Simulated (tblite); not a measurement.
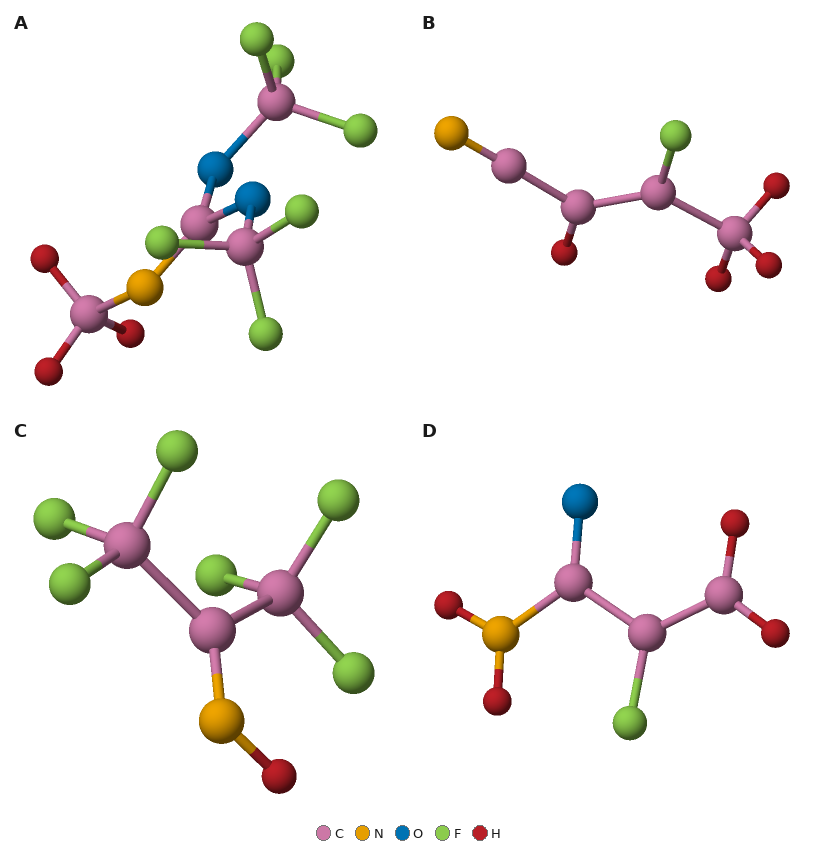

Figure made from data computed with tblite.

**Which panel belongs to which SMILES?**
(1) CN=C(OC(F)(F)F)OC(F)(F)F
(2) C=C(F)C(N)=O
(3) C/C(F)=C/C#N
(4) N=C(C(F)(F)F)C(F)(F)F

A is (1), B is (3), C is (4), D is (2).
